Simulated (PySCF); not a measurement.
C$_{3}$H$_{4}$ClFN$_{2}$Si (SMILES Fc1nccn1[SiH2]Cl)

```yaml
atoms:
  - { symbol: F, position_ang: [-0.1804, 1.9374, -1.3507] }
  - { symbol: C, position_ang: [-0.7121, 0.9587, -0.6339] }
  - { symbol: N, position_ang: [-1.9677, 0.7783, -0.4208] }
  - { symbol: C, position_ang: [-2.0143, -0.3456, 0.3643] }
  - { symbol: C, position_ang: [-0.7597, -0.8055, 0.5955] }
  - { symbol: N, position_ang: [0.1129, 0.0458, -0.0565] }
  - { symbol: Si, position_ang: [1.8686, 0.0654, -0.1583] }
  - { symbol: Cl, position_ang: [2.4991, -1.4970, 0.9122] }
  - { symbol: H, position_ang: [-2.9562, -0.7289, 0.6983] }
  - { symbol: H, position_ang: [-0.3990, -1.6440, 1.1525] }
  - { symbol: H, position_ang: [2.2067, -0.0865, -1.5664] }
  - { symbol: H, position_ang: [2.3032, 1.3214, 0.4378] }
```

Geometry: GFN2-xTB.

The calculation used wB97X-D/def2-SVPD, SCF density, gas phase (PySCF 2.14.0).

**What will maps of the electron density and electron localisation function show?**

C–N (1.29 Å): the density is about 2.8 e/Å³ at the midpoint; the ELF peaks at about 0.90 between the atoms, as expected for localised, covalent bonding.
C–F (1.32 Å): ρ is about 2.4 e/Å³ halfway; the ELF peaks at about 0.85 between the atoms (a shared but strongly polarised pair).
C–C (1.36 Å): ρ is about 2.2 e/Å³ halfway; the ELF peaks at about 0.95 between the atoms (localised, covalent bonding).
Si–N (1.76 Å): the density is about 1 e/Å³ at the midpoint; the ELF peaks at about 0.95 between the atoms: a polar covalent bond.

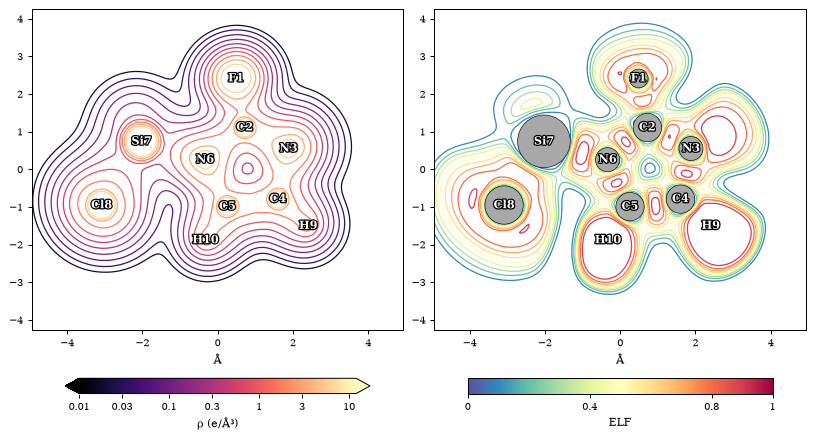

Computed electron density and electron localisation function on the plane of atoms N3, C4 and C5, in this order. Grey discs cover the atomic cores in the ELF map. 

Run time: the TDDFT wB97X-D/def2-SVPD run behind this (12 atoms in its input) took 44 s of wall time on one thread of Arm Neoverse V1, with a peak memory of 0.88 GiB. The host was shared with other jobs, which can slow a run.
